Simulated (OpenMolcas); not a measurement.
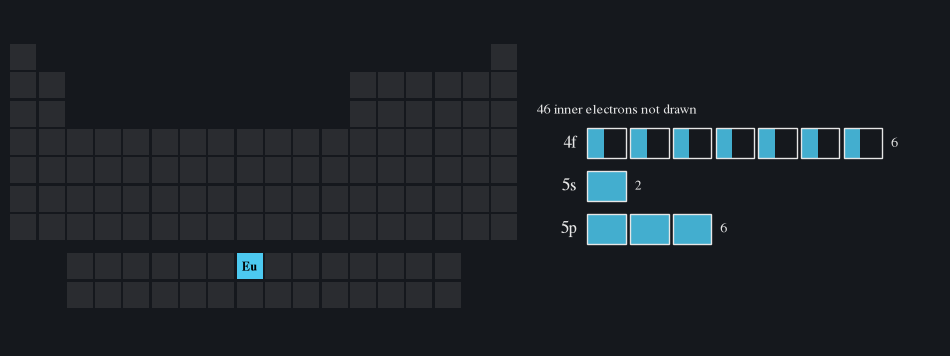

Left, the place of europium in the periodic table; right, the outer shells of the leading configuration of the lowest level: a box for each of the 2l + 1 orbitals, shaded by the share of the shell that is filled, with the electron count at the right.

Multiconfigurational calculation for Eu³⁺ complex (part 1 of 2)

System: Eu³⁺ with 6 ligands (Cl; octahedron, 2.79 Å), neutralised by 6 outer point charges of +0.5 e, whose field is part of the energies.
Method: state-averaged CASSCF, active space 6 electrons in the shell 4f, basis ANO-RCC-VDZP on the metal and ANO-RCC-VDZP on the ligands, DKH2 scalar Hamiltonian, spin-orbit coupling by RASSI with atomic mean-field integrals (OpenMolcas).

### Input file
```
&GATEWAY
Coord
7

Eu 0.0 0.0 0.0
Cl 2.790000 0.000000 0.000000
Cl 0.000000 2.790000 0.000000
Cl -2.790000 0.000000 0.000000
Cl 0.000000 -2.790000 0.000000
Cl 0.000000 0.000000 2.790000
Cl 0.000000 0.000000 -2.790000
Basis=Eu.ANO-RCC-VDZP,Cl.ANO-RCC-VDZP
Group=XYZ
NoMove
AngMom=0.0 0.0 0.0
AMFI
RICD
XField
3 Angstrom 0
5.190000 0.000000 0.000000 0.500000
0.000000 5.190000 0.000000 0.500000
0.000000 0.000000 5.190000 0.500000
&SEWARD
&RASSCF
FileOrb=start.orb
Symmetry=1
Spin=7
nActEl=6 0 0
Inactive=42 39
Ras2=0 7
CIRoot=7 7 1
SDav=7
CIMx=300
Iter=150 100
PrWF=0.3
OrbListing=Nothing
MaxOrb=0
LevShft=1.0
>>> COPY $Project.JobIph JOB001
&RASSCF
FileOrb=start.orb
Symmetry=1
Spin=5
nActEl=6 0 0
Inactive=42 39
Ras2=0 7
CIRoot=140 140 1
SDav=140
CIMx=300
Iter=150 100
PrWF=0.3
OrbListing=Nothing
MaxOrb=0
CIOnly
LevShft=1.0
>>> COPY $Project.JobIph JOB002
&RASSCF
FileOrb=start.orb
Symmetry=1
Spin=3
nActEl=6 0 0
Inactive=42 39
Ras2=0 7
CIRoot=162 162 1
SDav=588
CIMx=300
Iter=150 100
PrWF=0.3
OrbListing=Nothing
MaxOrb=0
CIOnly
LevShft=1.0
>>> COPY $Project.JobIph JOB003
&RASSI
NrOfJobIphs=3 7 77 3
1 2 3 4 5 6 7
1 2 3 4 5 6 7 8 9 10 11 12 13 14 15 16 17 18 19 20 21 22 23 24 25 26 27
28 29 30 31 32 33 34 35 36 37 38 39 40 41 42 43 44 45 46 47 48 49 50 51
52 53 54 55 56 57 58 59 60 61 62 63 64 65 66 67 68 69 70 71 72 73 74 75
76 77
1 2 3
IphNames
JOB001
JOB002
JOB003
EJob
SpinOrbit
DIPRint=1.0
SOCoupling=1000.0
Subsets=2
Property=9
'ANGMOM' 1 'ANGMOM' 2 'ANGMOM' 3 'MLTPL  1' 1 'MLTPL  1' 2 'MLTPL  1' 3
'AMFI' 1 'AMFI' 2 'AMFI' 3
SOProperty=3
'ANGMOM' 1 'ANGMOM' 2 'ANGMOM' 3
```

The file start.orb holds starting orbitals from an earlier step. A driver script formed the levels outside the program, from RASSI's spin-orbit matrix and the active-space energies, averaged over the components of each term or state.

Hardware: 1 thread of Arm Neoverse V2, 24 GiB of memory available, shared host.

Run as:
```bash
OMP_NUM_THREADS=1 MOLCAS_MEM=2457 MOLCAS_PROJECT=a pymolcas a.inp > a.log  # once for each step of the input, in one work folder
```

### The program's output (extracts)
```
--- SEWARD ---
Basis set label: EU.ANO-RCC...7S6P4D2F1G.

      Electronic valence basis set:
      ------------------
      Associated Effective Charge  63.000000 au
      Associated Actual Charge     63.000000 au
      Nuclear Model: Point charge

      Shell  nPrim  nBasis  Cartesian Spherical Contaminant
         s      25       7        X
         p      22       6        X
         d      15       4                 X
         f      11       2                 X
         g       4       1                 X
                  Relativistic Douglas-Kroll-Hess integrals:
                    - DKH order of Hamiltonian: 2
                    - DKH order of Properties : 0
                  Atomic mean-field integrals
--- RASSCF ---
Wave function specifications:
      -----------------------------

      Number of closed shell electrons         162
      Number of electrons in active shells       6
      Max number of holes in RAS1 space          0
      Max nr of electrons in RAS3 space          0
      Number of inactive orbitals               81
      Number of active orbitals                  7
      Number of secondary orbitals              88
      Spin quantum number                      3.0
      State symmetry                             1
Orbital specifications:
      -----------------------

      Symmetry species                           1   2
                                                ag  au
      Frozen orbitals                            0   0
      Inactive orbitals                         42  39
      Active orbitals                            0   7
      RAS1 orbitals                              0   0
      RAS2 orbitals                              0   7
      RAS3 orbitals                              0   0
      Secondary orbitals                        48  40
      Deleted orbitals                           0   0
      Number of basis functions                 90  86
      Number of CSFs                             7
      Number of root(s) required                 7
      Iter CI   SX   CI       RASSCF       Energy    max ROT     max BLB   max BLB  Level Ln srch  Step   QN
          iter iter root      energy       change     param      element    value   shift minimum  type update
 Nr of preliminary CI iterations:   1
      Total energies have been shifted. Add               -13000.00 au
        1   1    9    0  -601.30171463    0.00E+00   5.47E-02   12  59 2 -2.61E-01*  1.20   0.00    SX    NO
        2   1   10    0  -601.69751148   -3.96E-01* -4.27E-02   42  45 1  1.26E-01*  0.78   0.00    SX    NO
        3   1   10    0  -601.79897668   -1.01E-01*  2.57E-02   42  45 1  7.43E-02*  0.77   0.00    SX    NO
        4   1    9    0  -601.81974256   -2.08E-02* -1.47E-02   42  45 1  4.10E-02*  0.70   0.00    SX    NO
        5   1    9    0  -601.82577204   -6.03E-03* -1.36E-02   42  45 1  2.38E-02*  0.70   1.99    LS   YES
        6   1    9    0  -601.82777215   -2.00E-03*  6.63E-03    9  59 2  1.61E-02*  0.70   1.07    QN   YES
        7   1    9    0  -601.82867080   -8.99E-04*  1.27E-03   12  56 2 -5.34E-03*  0.68   0.94    QN   YES
        8   1    8    0  -601.82882713   -1.56E-04*  5.70E-04   17  54 2 -1.55E-03*  0.68   1.45    LS   YES
        9   1    8    0  -601.82884390   -1.68E-05* -3.70E-04   15  60 2 -1.23E-03*  0.69   1.01    QN   YES
       10   1    7    0  -601.82885509   -1.12E-05* -2.49E-04   20  57 1 -4.80E-04*  0.69   1.67    LS   YES
       11   1    7    0  -601.82885724   -2.15E-06*  1.42E-04   20  57 1 -2.97E-04*  0.68   1.00    QN   YES
       12   1    7    0  -601.82885842   -1.18E-06* -1.17E-04   20  57 1 -1.77E-04*  0.68   1.83    LS   YES
       13   1    6    0  -601.82885871   -2.91E-07*  5.46E-05   14  62 1  1.62E-04*  0.69   0.97    QN   YES
       14   1    6    0  -601.82885889   -1.77E-07*  3.18E-05   42  45 1 -4.89E-05   0.68   1.58    LS   YES
       15   1    6    0  -601.82885892   -2.62E-08* -1.19E-05    9  59 2 -4.64E-05   0.68   1.00    QN   YES
       16   1    5    0  -601.82885893   -1.36E-08*  1.45E-05   21  56 2 -1.68E-05   0.68   1.77    QN   YES
       17   1    5    0  -601.82885893   -4.77E-09  -2.87E-06    9  59 2  5.71E-06   0.68   1.12    QN   YES
      Convergence after 17 iterations
       18   1    5    0  -601.82885893   -4.04E-10  -2.87E-06    9  59 2  2.63E-06   0.68   1.12    QN   YES
      Natural orbitals and occupation numbers for root  1
      sym 2:   0.000000   1.000000   1.000000   1.000000   1.000000   1.000000   1.000000
      Natural orbitals and occupation numbers for root  2
      sym 2:   1.000000   1.000000   1.000000   1.000000   1.000000   1.000000   0.000000
      Natural orbitals and occupation numbers for root  3
      sym 2:   1.000000   1.000000   1.000000  -0.000000   1.000000   1.000000   1.000000
::    RASSCF root number  1 Total energy: -13601.82939317
::    RASSCF root number  2 Total energy: -13601.82939317
::    RASSCF root number  3 Total energy: -13601.82939317
::    RASSCF root number  4 Total energy: -13601.82867942
::    RASSCF root number  5 Total energy: -13601.82838453
::    RASSCF root number  6 Total energy: -13601.82838453
::    RASSCF root number  7 Total energy: -13601.82838453
--- RASSCF ---
Wave function specifications:
      -----------------------------

      Number of closed shell electrons         162
      Number of electrons in active shells       6
      Max number of holes in RAS1 space          0
      Max nr of electrons in RAS3 space          0
      Number of inactive orbitals               81
      Number of active orbitals                  7
      Number of secondary orbitals              88
      Spin quantum number                      2.0
      State symmetry                             1
Orbital specifications:
      -----------------------

      Symmetry species                           1   2
                                                ag  au
      Frozen orbitals                            0   0
      Inactive orbitals                         42  39
      Active orbitals                            0   7
      RAS1 orbitals                              0   0
      RAS2 orbitals                              0   7
      RAS3 orbitals                              0   0
      Secondary orbitals                        48  40
      Deleted orbitals                           0   0
      Number of basis functions                 90  86
      Number of CSFs                           140
      Number of root(s) required               140
      Iter CI   SX   CI       RASSCF       Energy    max ROT     max BLB   max BLB  Level Ln srch  Step   QN
          iter iter root      energy       change     param      element    value   shift minimum  type update
 Nr of preliminary CI iterations:   1
        1   1    0    0-13601.60632932    0.00E+00   0.00E+00   43  50 2 -1.85E-02*  0.00   0.00    SX    NO
      Natural orbitals and occupation numbers for root  1
      sym 2:   0.771613   0.874210   0.913914   0.920498   0.916289   0.833007   0.770469
      Natural orbitals and occupation numbers for root  2
      sym 2:   0.920499   0.874209   0.833008   0.771613   0.770468   0.913940   0.916264
      Natural orbitals and occupation numbers for root  3
      sym 2:   0.770977   0.873465   0.916405   0.770983   0.833489   0.916489   0.918193
::    RASSCF root number  1 Total energy: -13601.71876844
::    RASSCF root number  2 Total energy: -13601.71876844
::    RASSCF root number  3 Total energy: -13601.71876844
::    RASSCF root number  4 Total energy: -13601.71850662
::    RASSCF root number  5 Total energy: -13601.71850662
::    RASSCF root number  6 Total energy: -13601.70330788
::    RASSCF root number  7 Total energy: -13601.70330788
::    RASSCF root number  8 Total energy: -13601.70330788
::    RASSCF root number  9 Total energy: -13601.70326074
::    RASSCF root number 10 Total energy: -13601.70326074
::    RASSCF root number 11 Total energy: -13601.70314980
::    RASSCF root number 12 Total energy: -13601.70314980
::    RASSCF root number 13 Total energy: -13601.70314980
::    RASSCF root number 14 Total energy: -13601.70264433
::    RASSCF root number 15 Total energy: -13601.70264433
::    RASSCF root number 16 Total energy: -13601.70264433
::    RASSCF root number 17 Total energy: -13601.70232526
::    RASSCF root number 18 Total energy: -13601.70232526
::    RASSCF root number 19 Total energy: -13601.70226780
::    RASSCF root number 20 Total energy: -13601.70226780
::    RASSCF root number 21 Total energy: -13601.70226780
::    RASSCF root number 22 Total energy: -13601.70218980
::    RASSCF root number 23 Total energy: -13601.69715983
::    RASSCF root number 24 Total energy: -13601.69715983
::    RASSCF root number 25 Total energy: -13601.69715983
::    RASSCF root number 26 Total energy: -13601.69715771
::    RASSCF root number 27 Total energy: -13601.69714787
::    RASSCF root number 28 Total energy: -13601.69714787
::    RASSCF root number 29 Total energy: -13601.69664754
::    RASSCF root number 30 Total energy: -13601.69664754
--- RASSCF ---
Wave function specifications:
      -----------------------------

      Number of closed shell electrons         162
      Number of electrons in active shells       6
      Max number of holes in RAS1 space          0
      Max nr of electrons in RAS3 space          0
      Number of inactive orbitals               81
      Number of active orbitals                  7
      Number of secondary orbitals              88
      Spin quantum number                      1.0
      State symmetry                             1
Orbital specifications:
      -----------------------

      Symmetry species                           1   2
                                                ag  au
      Frozen orbitals                            0   0
      Inactive orbitals                         42  39
      Active orbitals                            0   7
      RAS1 orbitals                              0   0
      RAS2 orbitals                              0   7
      RAS3 orbitals                              0   0
      Secondary orbitals                        48  40
      Deleted orbitals                           0   0
      Number of basis functions                 90  86
      Number of CSFs                           588
      Number of root(s) required               162
      Iter CI   SX   CI       RASSCF       Energy    max ROT     max BLB   max BLB  Level Ln srch  Step   QN
          iter iter root      energy       change     param      element    value   shift minimum  type update
 Nr of preliminary CI iterations:   1
        1   1    0    0-13601.59880522    0.00E+00   0.00E+00   45  52 2 -1.95E-02*  0.00   0.00    SX    NO
      Natural orbitals and occupation numbers for root  1
      sym 2:   0.833496   0.893196   0.818774   0.835416   0.891009   0.889655   0.838455
      Natural orbitals and occupation numbers for root  2
      sym 2:   0.839359   0.889563   0.817855   0.833647   0.890622   0.893601   0.835353
      Natural orbitals and occupation numbers for root  3
      sym 2:   0.819849   0.837313   0.891001   0.835529   0.892802   0.890136   0.833369
::    RASSCF root number  1 Total energy: -13601.62559942
::    RASSCF root number  2 Total energy: -13601.62559942
::    RASSCF root number  3 Total energy: -13601.62559942
::    RASSCF root number  4 Total energy: -13601.62048328
::    RASSCF root number  5 Total energy: -13601.62043951
::    RASSCF root number  6 Total energy: -13601.62043951
::    RASSCF root number  7 Total energy: -13601.62043951
::    RASSCF root number  8 Total energy: -13601.62042038
::    RASSCF root number  9 Total energy: -13601.62042038
::    RASSCF root number 10 Total energy: -13601.62042038
::    RASSCF root number 11 Total energy: -13601.62034569
::    RASSCF root number 12 Total energy: -13601.62034569
::    RASSCF root number 13 Total energy: -13601.62031701
::    RASSCF root number 14 Total energy: -13601.62031701
::    RASSCF root number 15 Total energy: -13601.62031701
::    RASSCF root number 16 Total energy: -13601.62016529
::    RASSCF root number 17 Total energy: -13601.62016529
::    RASSCF root number 18 Total energy: -13601.62016529
::    RASSCF root number 19 Total energy: -13601.61980157
::    RASSCF root number 20 Total energy: -13601.61980157
::    RASSCF root number 21 Total energy: -13601.61980157
::    RASSCF root number 22 Total energy: -13601.61977550
::    RASSCF root number 23 Total energy: -13601.61977550
::    RASSCF root number 24 Total energy: -13601.61975336
::    RASSCF root number 25 Total energy: -13601.61975336
::    RASSCF root number 26 Total energy: -13601.61975336
::    RASSCF root number 27 Total energy: -13601.61608475
::    RASSCF root number 28 Total energy: -13601.61608475
::    RASSCF root number 29 Total energy: -13601.61608475
::    RASSCF root number 30 Total energy: -13601.61601198
--- RASSI ---
SPIN-FREE ENERGIES:
  (Shifted by EMIN (a.u.) =     -13601.8293931738)

 SF State       Relative EMIN(au)   Rel lowest level(eV)    D:o, cm**(-1)

     1             0.0000000000        0.0000000000              0.0000
     2             0.0000000000        0.0000000000              0.0000
     3             0.0000000000        0.0000000000              0.0000
     4             0.0007137583        0.0194223516            156.6518
     5             0.0010086391        0.0274464668            221.3707
     6             0.0010086391        0.0274464668            221.3707
     7             0.0010086391        0.0274464668            221.3707
     8             0.1106247641        3.0102531851          24279.3293
     9             0.1106247641        3.0102531851          24279.3293
    10             0.1106247641        3.0102531851          24279.3293
    11             0.1108865838        3.0173776621          24336.7921
    12             0.1108865838        3.0173776621          24336.7921
    13             0.1260853297        3.4309566078          27672.5313
    14             0.1260853297        3.4309566078          27672.5313
    15             0.1260853297        3.4309566078          27672.5313
    16             0.1261324628        3.4322391632          27682.8758
    17             0.1261324628        3.4322391632          27682.8758
    18             0.1262434097        3.4352581822          27707.2258
    19             0.1262434097        3.4352581822          27707.2258
    20             0.1262434097        3.4352581822          27707.2258
    21             0.1267488766        3.4490126373          27818.1630
    22             0.1267488766        3.4490126373          27818.1630
    23             0.1267488766        3.4490126373          27818.1630
    24             0.1270679473        3.4576949930          27888.1909
    25             0.1270679473        3.4576949930          27888.1909
    26             0.1271254033        3.4592584498          27900.8010
    27             0.1271254033        3.4592584498          27900.8010
    28             0.1271254033        3.4592584498          27900.8010
    29             0.1272034008        3.4613808710          27917.9195
    30             0.1322333788        3.5982535463          29021.8721
    31             0.1322333788        3.5982535463          29021.8721
    32             0.1322333788        3.5982535463          29021.8721
    33             0.1322354986        3.5983112276          29022.3373
    34             0.1322453308        3.5985787744          29024.4952
    35             0.1322453308        3.5985787744          29024.4952
    36             0.1327456637        3.6121935279          29134.3056
    37             0.1327456637        3.6121935279          29134.3056
    38             0.1327456637        3.6121935279          29134.3056
    39             0.1524044560        4.1471365181          33448.9118
    40             0.1524044560        4.1471365181          33448.9118
Eigenvalues of complex Hamiltonian:
   -----------------------------------
  (Shifted by EMIN (a.u.) =     -13601.8293931738)

 SO State       Relative EMIN(au)   Rel lowest level(eV)    D:o, cm**(-1)
```

(Continued in part 2.) Outcome of the run: converged.

Time and hardware: the OpenMolcas run behind this (7 atoms in its input) took 96 s on one thread of Arm Neoverse V2. The machine was shared with other jobs, which can slow a run.
